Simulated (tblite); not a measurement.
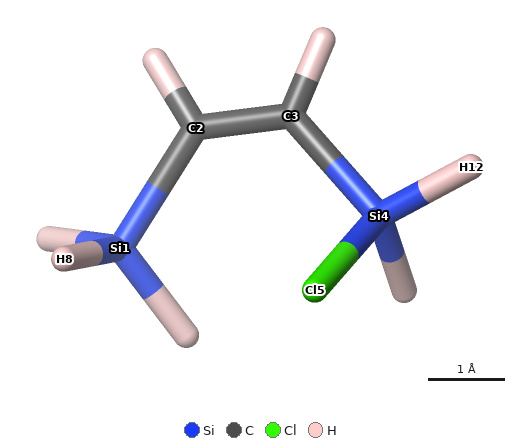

**Figure 1.** The starting structure (stick view, seen at a tilt; atoms are numbered from 1 in the order of the input). Bond lengths as drawn: Cl–Si 2.02 Å, C–C 1.33 Å, C–H 1.09 Å, C–Si 1.88 to 1.89 Å and H–Si 1.46 to 1.47 Å.

Molecular dynamics, with input and output: C2H7ClSi2

The run: molecular dynamics of C2H7ClSi2. Method and program: GFN2-xTB Langevin dynamics, gas phase (tblite 0.8.0).

It belongs to a series of runs on one base structure; here: constitutional isomer.

Output:
```
t/fs     T/K      E/eV
    0.0   348.7   -431.60026
   25.0   343.3   -431.33378
   50.0   488.4   -431.10151
   75.0   575.7   -431.19692
  100.0   447.8   -431.18787
  125.0   387.8   -431.16777
  150.0   493.7   -431.32573
  175.0   320.3   -431.15450
  200.0   318.2   -431.10814
  225.0   461.9   -431.23396
  250.0   465.7   -431.15704
  275.0   371.9   -431.11213
  300.0   426.5   -431.02690
  325.0   468.0   -431.10260
  350.0   571.7   -431.10403
  375.0   458.7   -431.07448
  400.0   438.2   -431.08018
  425.0   486.4   -431.14400
  450.0   591.3   -431.08842
  475.0   374.6   -430.97894
  500.0   476.1   -431.09889
  525.0   373.4   -430.95354
  550.0   283.0   -431.09787
  575.0   348.6   -431.23040
  600.0   326.4   -431.15316
  625.0   353.0   -431.17399
  650.0   456.9   -431.25583
  675.0   363.6   -431.19111
  700.0   272.3   -431.09091
  725.0   362.0   -431.18284
  750.0   303.8   -431.35675
  775.0   266.8   -431.19582
  800.0   317.9   -431.20366
  825.0   344.4   -431.13439
  850.0   380.4   -431.10348
  875.0   372.7   -431.12633
  900.0   319.4   -431.24708
  925.0   417.8   -431.18141
  950.0   431.1   -431.25995
  975.0   326.1   -431.26155
 1000.0   305.6   -431.12243
```

Trajectory as extended XYZ (Å, eV, eV/Å), 17 of the 41 frames kept, from step=0 to step=40:
```
12
Properties=species:S:1:pos:R:3:forces:R:3 step=0 time_fs=0.0 energy=-431.60026 temperature=348.7
Si   -1.8450   -0.2368   -0.0311   -0.0014  -0.0029   0.0001
C    -0.5303    1.1090   -0.1571   -0.0007   0.0020   0.0010
C     0.7939    0.9610   -0.1344    0.0000   0.0030  -0.0033
Si    1.7635   -0.6451    0.0279   -0.0036  -0.0036  -0.0071
Cl    1.1715   -1.6430    1.6832    0.0008   0.0005  -0.0023
H    -1.3502   -1.4964   -0.5884   -0.0009   0.0022   0.0013
H    -3.0039    0.2216   -0.8052    0.0023  -0.0009   0.0028
H    -2.2265   -0.4012    1.3731    0.0000  -0.0009  -0.0030
H    -0.9206    2.1200   -0.2452    0.0004   0.0018  -0.0016
H     1.4063    1.8555   -0.2171   -0.0009  -0.0016   0.0035
H     1.5616   -1.5235   -1.1237    0.0016   0.0012   0.0081
H     3.1807   -0.3217    0.1918    0.0025  -0.0009   0.0006
12
Properties=species:S:1:pos:R:3:forces:R:3 step=2 time_fs=50.0 energy=-431.10151 temperature=488.4
Si   -1.8464   -0.1759   -0.0201   -1.6516  -0.2406   0.0542
C    -0.6623    1.2927   -0.1916    2.4392  -1.8803   0.4347
C     0.6933    1.1242   -0.0679   -1.6157   0.3954  -0.0456
Si    1.5305   -0.5579    0.1033    0.1381   0.0238  -0.5651
Cl    1.3104   -1.6057    1.8093   -0.3054   0.0305  -0.0553
H    -1.5809   -1.6478   -0.3624    0.1163   1.0938   0.0765
H    -3.0556    0.2715   -0.9615    1.0230  -0.4545   0.8896
H    -2.2476   -0.2290    1.4719    0.2193   0.1166  -1.0209
H    -1.0940    2.2414   -0.3295   -0.2729   1.0242  -0.1609
H     1.3818    1.9769   -0.1307   -0.4581  -0.1725   0.0228
H     1.1345   -1.2799   -1.1361    0.0802  -0.0497   0.4812
H     2.9649   -0.3416    0.1006    0.2876   0.1134  -0.1112
12
Properties=species:S:1:pos:R:3:forces:R:3 step=5 time_fs=125.0 energy=-431.16777 temperature=387.8
Si   -2.2889   -0.0703   -0.1569   -0.3205  -0.4426   0.5217
C    -0.9224    1.2500    0.0591   -3.1366   0.1041   0.0191
C     0.3624    1.1666    0.2013    1.4869   1.3954  -0.4041
Si    1.4441   -0.2972    0.1689   -0.5413  -1.4116  -0.3938
Cl    1.1938   -1.1017    1.9571    0.1104  -0.4078   0.9098
H    -2.1965   -0.8173   -1.4959   -0.0830   0.6099   0.9209
H    -3.5760    0.7340    0.0776    0.7403  -0.5460  -0.3990
H    -2.2821   -1.0692    1.0139    0.1168   0.5865  -0.8687
H    -1.3975    2.2378    0.1833    0.3175  -0.2264  -0.2503
H     0.8808    2.1207    0.2355    0.2255   0.1353   0.3437
H     0.8424   -1.2779   -0.7330    0.1177  -0.0766  -0.2189
H     2.8108   -0.0726   -0.1111    0.9663   0.2799  -0.1804
12
Properties=species:S:1:pos:R:3:forces:R:3 step=8 time_fs=200.0 energy=-431.10814 temperature=318.2
Si   -2.3928   -0.0152   -0.2699   -0.0847   0.7050  -0.1464
C    -1.1549    1.3925    0.2300    0.3152  -1.5579   0.0276
C     0.1607    1.2581    0.4378   -0.5994  -1.6496  -0.8575
Si    1.0866   -0.4352    0.3254   -0.4006   1.8286   0.4390
Cl    1.1004   -0.8876    2.2583    0.1788  -0.3888   0.7730
H    -2.3399    0.0462   -1.8282   -0.1697  -0.2159   1.2008
H    -3.6921    0.5579    0.3291    0.7455  -0.6000  -0.5057
H    -2.1306   -1.4484    0.2451   -0.2182   1.1537  -0.3766
H    -1.5131    2.3659    0.4522   -0.7684   0.6530  -0.0750
H     0.6595    2.1440    0.7067    0.9530   0.7362   0.3675
H     0.3169   -1.4097   -0.3401   -0.4966  -0.7611  -0.6355
H     2.4270   -0.3507   -0.1714    0.5451   0.0968  -0.2112
12
Properties=species:S:1:pos:R:3:forces:R:3 step=10 time_fs=250.0 energy=-431.15704 temperature=465.7
Si   -2.4172    0.1623   -0.3873    0.1208   1.7331   0.5860
C    -1.1811    1.5255    0.2501    0.3337  -1.1294   0.0546
C     0.0553    1.0950    0.5789    0.5521   1.3942  -0.0593
Si    0.9908   -0.5601    0.5002   -0.1754  -0.2976  -0.7016
Cl    1.0847   -0.9434    2.4800    0.2109  -0.1995   0.1589
H    -2.1820    0.0988   -1.8058   -0.0586  -0.1541  -0.4914
H    -3.7452    0.6591   -0.0023   -0.0407  -0.0069  -0.1954
H    -2.2388   -1.0740    0.3013    0.1737  -0.6683   0.2601
H    -1.5411    2.5768    0.3658    0.6103  -0.9920   0.0163
H     0.8453    1.8239    0.9786   -1.1901  -0.4108  -0.4223
H     0.3181   -1.7701   -0.1374    0.4307   0.8090   0.3234
H     2.3873   -0.3818   -0.1142   -0.9673  -0.0776   0.4709
12
Properties=species:S:1:pos:R:3:forces:R:3 step=12 time_fs=300.0 energy=-431.02690 temperature=426.5
Si   -2.6304    0.4329   -0.4473    0.9892   1.4247  -0.3327
C    -1.1122    1.5096    0.3117   -0.0861  -1.8895  -0.5204
C     0.1564    1.0705    0.5711   -2.3060  -0.4910  -0.5603
Si    0.9179   -0.6889    0.6425   -1.0863  -0.2595  -0.1277
Cl    1.0690   -1.1549    2.6408   -0.0407   0.0894  -0.2797
H    -2.2212   -0.0148   -1.7966    0.0025   0.0099   0.1849
H    -3.7550    1.4471   -0.7495    0.6841  -0.7705   0.4916
H    -2.9189   -0.7421    0.3425   -0.2303  -0.0599   0.2580
H    -1.5273    2.5178    0.3966    1.0592  -0.0301   0.2436
H     0.9002    1.7269    0.9122    0.6549   1.3377   0.4343
H    -0.0886   -1.6789    0.0619    0.7981   0.5517   0.2665
H     2.3200   -0.7773    0.1783   -0.4384   0.0872  -0.0582
12
Properties=species:S:1:pos:R:3:forces:R:3 step=15 time_fs=375.0 energy=-431.07448 temperature=458.7
Si   -2.6449    0.6852   -0.4786   -1.2157   0.8391  -0.4570
C    -1.2362    1.3971    0.4933   -0.2481   1.3885   0.3641
C    -0.1487    0.8203    0.9950    0.2472   1.3944   0.5792
Si    0.5460   -0.8770    0.6638   -1.2959  -0.4781   1.0644
Cl    1.1360   -1.1146    2.6420    0.1814  -0.4360  -0.5667
H    -2.1083   -0.4257   -1.2259   -0.1313  -0.3062  -0.3271
H    -3.3210    1.7843   -1.3959    0.6808  -1.0057   0.7623
H    -3.6536    0.3445    0.5805    0.2952  -0.0069  -0.5066
H    -1.4814    2.4494    0.8154    0.3576  -0.9845  -0.0474
H     0.3621    1.4301    1.7924   -0.0499  -0.6022  -0.9094
H    -0.6828   -1.7298    0.4169    0.7890   0.1458   0.1505
H     1.5198   -1.1259   -0.3645    0.3897   0.0519  -0.1062
12
Properties=species:S:1:pos:R:3:forces:R:3 step=18 time_fs=450.0 energy=-431.08842 temperature=591.3
Si   -2.6816    0.6191   -0.3554   -0.2964  -0.2924  -1.3065
C    -1.3005    1.4849    0.5950   -1.0730   1.2328   0.6394
C    -0.2033    0.9376    1.0809    1.0487  -1.4050   0.6557
Si    0.3952   -0.9678    1.0063   -1.1764   0.6872   1.2322
Cl    1.4898   -1.0257    2.7588   -0.2272  -0.0905  -0.3766
H    -3.1988   -0.7072    0.1221    0.3352   0.6239   0.0680
H    -2.2299    0.3407   -1.7972   -0.0993   0.1594   0.8932
H    -3.8168    1.5672   -0.5301    0.2872  -0.2288   0.2547
H    -1.5290    2.5663    0.9209    0.3851  -1.4100  -0.7203
H     0.4704    1.5507    1.7180   -0.3492  -0.3879  -0.4763
H    -0.5213   -2.2256    1.0723    0.5302   1.2265  -0.0415
H     1.2828   -1.1218   -0.0825    0.6350  -0.1152  -0.8219
12
Properties=species:S:1:pos:R:3:forces:R:3 step=20 time_fs=500.0 energy=-431.09889 temperature=476.1
Si   -2.7716    0.4504   -0.1081   -0.2277   1.0152  -1.2345
C    -1.1975    1.3606    0.4248    1.1964  -0.0447   0.8684
C    -0.0455    0.9247    1.0004   -0.8593  -1.1980  -0.1125
Si    0.4392   -0.9858    1.1781    1.4521   2.2050  -0.0391
Cl    1.6875   -1.0844    2.8460   -0.0829   0.1904  -0.5042
H    -3.5826    0.4069    1.1064   -0.0537  -0.1838  -0.0374
H    -2.6798   -0.7619   -0.9235    0.2212  -0.1848   0.3827
H    -3.4454    1.3790   -1.1649    0.4201  -0.4833   0.8969
H    -1.3502    2.4481    0.4282    0.0621  -0.2698  -0.0091
H     0.6486    1.6009    1.5317   -0.4018  -0.1888  -0.6641
H    -0.5218   -1.8476    1.6794   -1.6206  -1.0679   0.3342
H     1.1575   -1.5512    0.0241   -0.1060   0.2104   0.1188
12
Properties=species:S:1:pos:R:3:forces:R:3 step=22 time_fs=550.0 energy=-431.09787 temperature=283.0
Si   -2.7592    0.2592    0.0984    1.4117   0.9460  -1.1603
C    -1.0477    1.2541    0.3443   -2.4997  -0.1814  -0.7849
C     0.0901    0.7312    0.7101   -0.4597  -2.3590   0.7524
Si    0.3142   -1.0769    1.2584    1.9602   0.1965  -1.0896
Cl    1.7732   -0.9952    2.7110   -0.2226   0.0179  -0.2243
H    -3.5465    0.7892    1.2142   -0.2036  -0.2276  -0.1753
H    -2.3846   -1.1764    0.0726   -0.3230   0.3673   0.1480
H    -3.2737    0.5742   -1.3592    0.3074  -0.1564   1.3880
H    -1.0593    2.3141    0.1327   -0.2187   0.1743  -0.1323
H     0.9247    1.3279    0.8462    1.5690   1.1032   0.1447
H    -0.6705   -1.9021    1.8413   -0.8966  -0.3851   0.4231
H     0.9433   -1.8599    0.0871   -0.4244   0.5042   0.7106
12
Properties=species:S:1:pos:R:3:forces:R:3 step=25 time_fs=625.0 energy=-431.17399 temperature=353.0
Si   -2.9124    0.3309    0.0541   -1.8337  -1.4316  -0.7507
C    -1.2837    1.1588    0.1182    1.5181  -0.0085  -0.3875
C    -0.1114    0.6655    0.5668   -0.0388   2.0293  -0.9301
Si    0.2249   -0.9543    1.3978    0.7974   0.3199  -0.2479
Cl    2.0038   -0.9918    2.3677   -0.1050  -0.0306  -0.2277
H    -3.8914    1.3045    0.5582    0.0012  -0.0786  -0.0003
H    -3.0248   -0.9787    0.7912    0.1730   0.6485  -0.1913
H    -3.3798   -0.0807   -1.3964    0.5462   0.4902   1.0992
H    -1.2474    2.1001   -0.4504   -0.0091  -0.2045   0.4240
H     0.7299    1.3648    0.3835   -0.1631  -0.5793   0.2525
H    -0.7525   -0.9124    2.4022   -0.9572  -0.4956   1.0830
H     0.1526   -1.8633    0.2883    0.0710  -0.6591  -0.1231
12
Properties=species:S:1:pos:R:3:forces:R:3 step=28 time_fs=700.0 energy=-431.09091 temperature=272.3
Si   -3.0195    0.5513   -0.0795   -0.4069  -1.4620  -0.3325
C    -1.2044    1.0658   -0.1674    1.3984  -0.6511   1.6274
C    -0.1080    0.4790    0.4469   -1.3662   1.6263  -1.2994
Si    0.1610   -0.9529    1.6819    0.0978   1.3561  -0.9405
Cl    2.1197   -0.9200    2.0939    0.5663  -0.1818  -0.1266
H    -4.0766    1.5206    0.2636    0.4003   0.1599  -0.1815
H    -3.3509   -0.5917    0.9054    0.5004   0.7072  -0.6217
H    -3.2285   -0.0127   -1.4981   -0.0319   0.4181   0.8740
H    -1.0031    2.0153   -0.6958   -0.1285  -0.6618   0.0764
H     0.7987    1.0514    0.1870   -0.0460  -0.5147   0.3489
H    -0.3085   -0.5575    2.9614   -0.7354   0.0660   0.7776
H    -0.2678   -2.1556    1.0698   -0.2482  -0.8623  -0.2023
12
Properties=species:S:1:pos:R:3:forces:R:3 step=30 time_fs=750.0 energy=-431.35675 temperature=303.8
Si   -2.8801    0.6459   -0.1759    1.4305   0.3712   0.1690
C    -0.9973    1.0141   -0.3396   -1.2857  -0.2805   0.3162
C     0.0426    0.6155    0.3766    0.1292   0.1583   0.3182
Si    0.1724   -0.6341    1.7852   -0.2491   0.1126  -0.3252
Cl    2.1419   -1.0785    2.0162   -0.1090   0.0673   0.0781
H    -3.5134    1.8521    0.3132   -0.1687   0.3018  -0.0126
H    -3.2383   -0.4340    0.6827   -0.0797  -0.6098   0.5765
H    -3.1901    0.2683   -1.5115   -0.4612  -0.1159  -0.8978
H    -0.8329    1.7015   -1.1515    0.1931   0.2982  -0.1958
H     0.9763    1.0851    0.1202    0.5152   0.0057  -0.1360
H    -0.3134   -0.0177    3.0584    0.1094  -0.4728  -0.4775
H    -0.4064   -1.8438    1.1481   -0.0241   0.1639   0.5868
12
Properties=species:S:1:pos:R:3:forces:R:3 step=32 time_fs=800.0 energy=-431.20366 temperature=317.9
Si   -2.6817    0.8111   -0.0953    0.0411  -0.0197  -0.5491
C    -0.8135    1.0638   -0.4699   -1.9354   0.0724   0.5944
C     0.0842    0.5106    0.3200    1.7657   0.0690  -0.1726
Si    0.0369   -0.5381    1.8867    0.4151  -1.3265  -1.3293
Cl    2.0731   -1.1798    1.9647   -1.2317   0.3336   0.2253
H    -3.4426    2.0713   -0.1001    0.2526   0.0206   0.2843
H    -2.9571   -0.0851    1.0377    0.1901   0.3428   0.0929
H    -3.3075    0.1045   -1.2075    0.0579  -0.1567  -0.3268
H    -0.5602    1.7337   -1.2841    0.1488  -0.2486   0.0086
H     1.1388    0.6969    0.0402   -0.2946   0.0080   0.0640
H    -0.4410    0.3100    2.9268   -0.0288   0.2416   0.7754
H    -0.8299   -1.7687    1.6489    0.6193   0.6636   0.3328
12
Properties=species:S:1:pos:R:3:forces:R:3 step=35 time_fs=875.0 energy=-431.12633 temperature=372.7
Si   -2.6877    0.8779    0.0998    1.9444   0.8072   0.8797
C    -0.7992    0.8967   -0.4083   -1.1510  -0.1087  -0.5801
C     0.2085    0.2809    0.2302   -1.0783   0.3523  -0.8305
Si    0.0616   -0.6298    1.8377   -0.1151  -1.8577   0.8370
Cl    1.9444   -1.3793    2.3674   -0.6350   0.4091  -0.2242
H    -3.2723    2.2217    0.0811    0.0186  -0.0734  -0.0709
H    -2.5772    0.3563    1.4648   -0.3761   0.0122  -0.0149
H    -3.3002   -0.0081   -0.8118   -0.5944  -0.6618  -0.7103
H    -0.7133    1.2598   -1.4676    0.4666  -0.2931   1.0220
H     1.0976    0.0890   -0.3336    0.6915   0.2450  -0.1055
H    -0.4706    0.0164    3.0643    0.2135  -0.0787  -0.4789
H    -0.7355   -1.9881    1.5610    0.6153   1.2477   0.2763
12
Properties=species:S:1:pos:R:3:forces:R:3 step=38 time_fs=950.0 energy=-431.25995 temperature=431.1
Si   -2.5703    0.7852    0.3338    0.9420   0.4487   0.2873
C    -0.7548    0.7893   -0.2852   -0.4676  -0.6881   1.4733
C     0.3085    0.2157    0.3202   -2.1965   0.7033   0.2357
Si    0.1532   -0.7782    1.9241   -0.0268  -1.1608  -1.1520
Cl    1.9670   -1.3497    2.5869    0.1643   0.1535   0.0945
H    -3.0954    2.1416    0.1746   -0.1260  -0.0021  -0.3946
H    -2.6528    0.6539    1.7890    0.0503  -0.2436   0.0686
H    -3.2331   -0.3159   -0.3177   -0.3114  -0.1721  -0.2300
H    -0.5973    1.3036   -1.2002    0.1552   0.3399  -0.7048
H     1.1788    0.3689   -0.2347    1.6854  -0.1705  -0.2399
H    -0.6166   -0.2731    3.0461    0.0356   0.1209  -0.0322
H    -0.3947   -2.0840    1.3272    0.0954   0.6709   0.5941
12
Properties=species:S:1:pos:R:3:forces:R:3 step=40 time_fs=1000.0 energy=-431.12243 temperature=305.6
Si   -2.7047    0.5925    0.4224    0.8011  -0.3717  -0.2113
C    -0.8621    0.7616   -0.1398   -0.7891   0.5092   0.0510
C     0.1767    0.0720    0.3631    0.0924   1.6924  -1.7197
Si    0.1791   -0.8293    1.9377    0.1362  -2.4091   2.0480
Cl    2.1253   -1.4118    2.5018   -0.6782   0.2918  -0.4178
H    -3.4585    1.7949    0.1910   -0.1665   0.5720  -0.3123
H    -2.9319    0.3768    1.8555    0.2032  -0.3113  -0.0994
H    -3.1491   -0.4386   -0.5352   -0.1332   0.0204   0.3082
H    -0.8162    1.5019   -0.9937    0.5261  -1.1240   0.7664
H     1.1687    0.2046   -0.1046   -0.4142  -0.0092   0.0888
H    -0.2016   -0.1040    3.1863   -0.0786  -0.1443  -0.5942
H    -0.5473   -2.2307    1.8274    0.5008   1.2836   0.0923
```

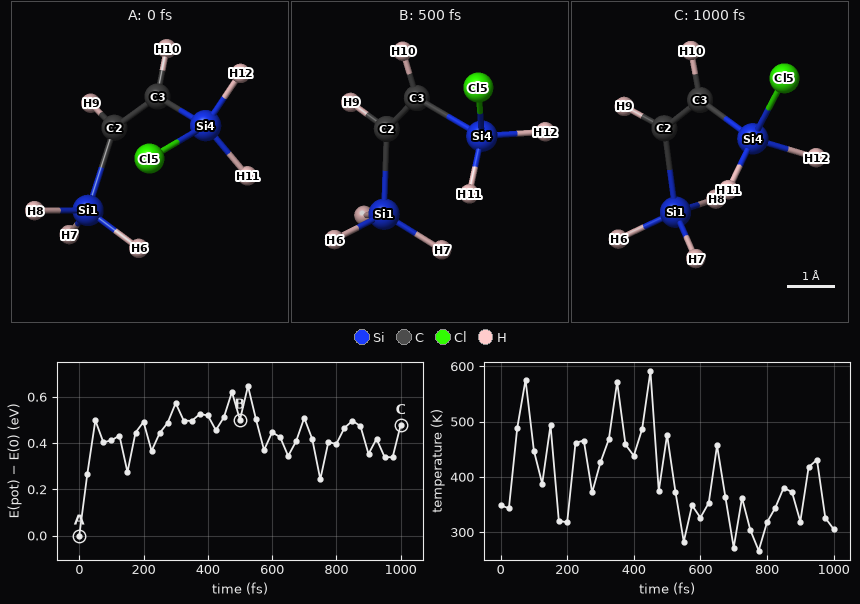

**Figure 2.** Frames of the molecular dynamics (ball-and-stick, seen at a tilt) above the curves, on which the letters mark them. The trajectory kept here has 41 frames over 1000 fs. The temperature starts at 349 K, ranges from 267 to 591 K and averages 352 K over the second half. The potential energy ends 0.478 eV above its first value. After an unweighted best fit of the last frame on the first, the root-mean-square displacement is 1.89 Å, and H8 has moved furthest (3.41 Å).

This output came from the following input.

Input file:
```
{"job": {"kind": "md", "xc": "GFN2-xTB", "basis": "xTB", "temperature": 400, "steps": 2000, "every": 50}, "charge": 0, "multiplicity": 1}
Si    -1.844971    -0.236809    -0.031106
C     -0.530304     1.108970    -0.157100
C      0.793939     0.960969    -0.134362
Si     1.763528    -0.645109     0.027937
Cl     1.171546    -1.643019     1.683217
H     -1.350220    -1.496362    -0.588353
H     -3.003852     0.221646    -0.805175
H     -2.226506    -0.401226     1.373107
H     -0.920579     2.119981    -0.245180
H      1.406298     1.855522    -0.217071
H      1.561638    -1.523547    -1.123717
H      3.180681    -0.321702     0.191776
```

The first line tells a small driver script what to run in tblite; the rest is the geometry in Å.

Launched with:
```bash
OMP_NUM_THREADS=1 python <driver script> task.json out
```

Results in brief:

- outcome: finished
- mean temperature over the second half: 352 K
- trajectory: 41 frames kept, 1000 fs
- hardware: 1 CPU thread, shared host
- wall time: 40 s
- peak memory: 0.18 GiB

Hardware: one thread of Intel Xeon at 2.5 GHz. The machine was shared with other jobs.
